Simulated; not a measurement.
# C₃HF₅: what the fields show

The calculation's input:

```
crystal:
  periodic: [false, false, false]
  atoms:
    - {symbol: F, position_ang: [-0.007620, -1.631276, 1.997955]}
    - {symbol: C, position_ang: [-0.072391, -0.522686, 1.281276]}
    - {symbol: C, position_ang: [0.085495, -0.538474, -0.031507]}
    - {symbol: F, position_ang: [0.316511, -1.651179, -0.713339]}
    - {symbol: C, position_ang: [0.021655, 0.686764, -0.889953]}
    - {symbol: F, position_ang: [-0.211013, 1.774506, -0.153124]}
    - {symbol: F, position_ang: [1.166389, 0.869591, -1.551495]}
    - {symbol: F, position_ang: [-0.949545, 0.585405, -1.799936]}
    - {symbol: H, position_ang: [-0.260882, 0.381047, 1.842924]}
basis:
  gaussian: {orbitals: def2-TZVPP}
hamiltonian: {xc: pbe0, dispersion: d4}
output: {orbitals: {seedname: orbitals}}
```

Command:

```sh
dft run in.yaml --threads 8 --pin off --events-out ev --progress --plain --max-ram 18278MiB
```

Geometry: PBE0-D4/def2-TZVP.

The calculation used an electronic-structure code, RKS PBE0-D4/def2-TZVPP.

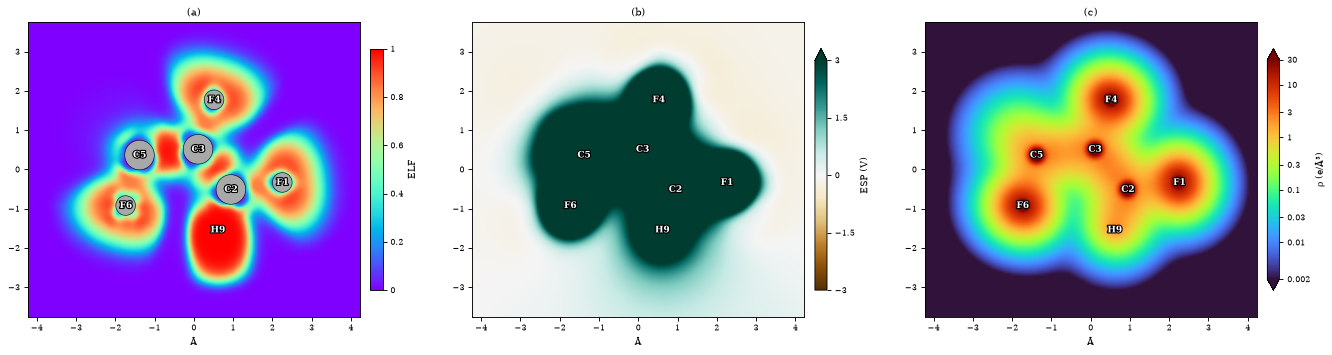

Figure 1. (a) electron localisation function; (b) molecular electrostatic potential; (c) electron density on the plane of atoms C2, C3 and F4. Grey discs cover the atomic cores in the ELF map.

### Read the bonding off the picture.

Atoms in the plane: F, C and H.
C–F (1.32 Å): ρ is about 2.4 e/Å³ halfway; the ELF peaks at about 0.85 between the atoms; a polar covalent bond.
C–C (1.32 Å): ρ is about 2.5 e/Å³ halfway; the ELF peaks at about 0.95 between the atoms (a multiple bond).
C–H (1.08 Å): ρ at the midpoint is about 2.2 e/Å³; the ELF climbs to about 1 towards the hydrogen, as it does in any bond to H: an ordinary covalent bond to hydrogen.
C–C (1.50 Å): the density is about 1.9 e/Å³ at the midpoint; the ELF peaks at about 1 between the atoms; a covalent bond.
The ELF also peaks beside F6, F1 and F4, away from the bonds: lone-pair regions.
In this plane, outside the dense part of the molecule, the potential is most negative (−0.3 V) near F4.

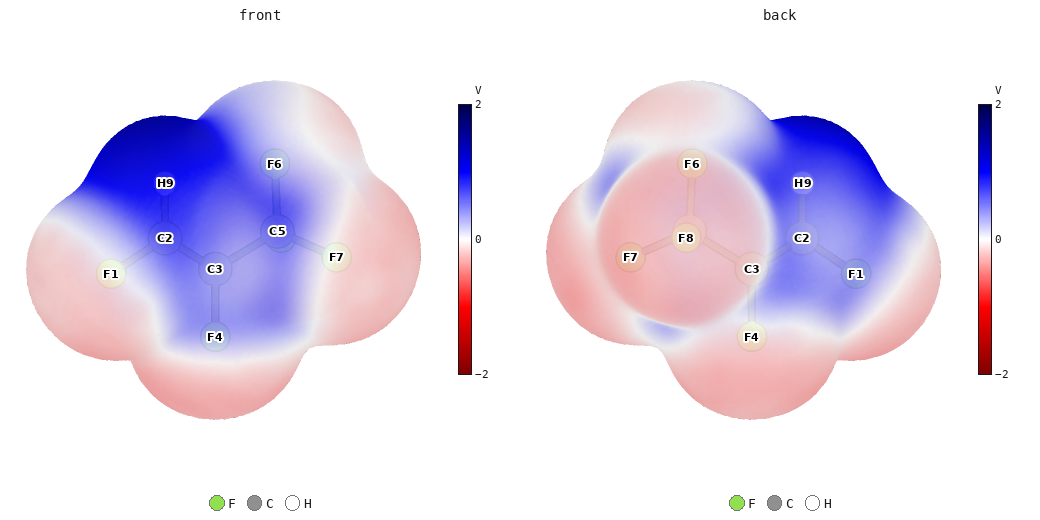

Figure 2. The molecular electrostatic potential painted on the density surface at 0.001 e/bohr³, seen from the front and from behind; the colour scale runs from red (negative) to blue (positive).

### Where is the surface potential most negative and most positive?

The most negative region (about −0.3 V, or −7 kcal/mol for a unit charge) lies over F1, F4, F7 and F8, the most positive (about +1.5 V, or +35 kcal/mol for a unit charge) over H9.

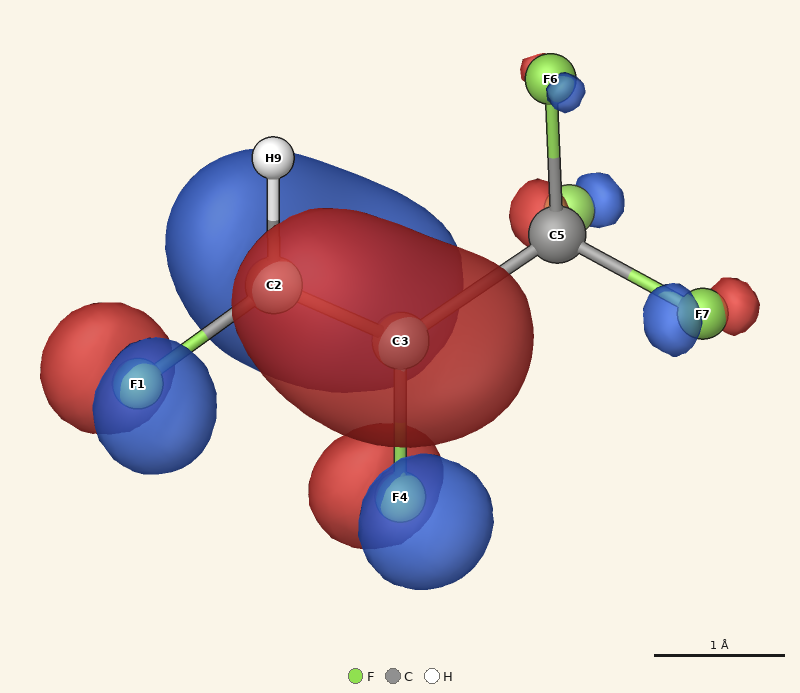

Figure 3. The HOMO at ±0.15 Å⁻³ᐟ² (blue and red are the two phases), seen at a tilt.

### Describe this orbital and give its energy.

It lies mainly on C3 (about 35 %), C2 (about 30 %), F4 (about 15 %) and F1 (about 10 %); π-bonding across C3–C2. Its energy is −8.36 eV.

Run time: a run of the PBE0-D4/def2-TZVPP single point behind this (9 atoms in its input) needed 2.2 s of wall time on 8 threads of Arm Neoverse V1. The host was shared, and the program was a development build.
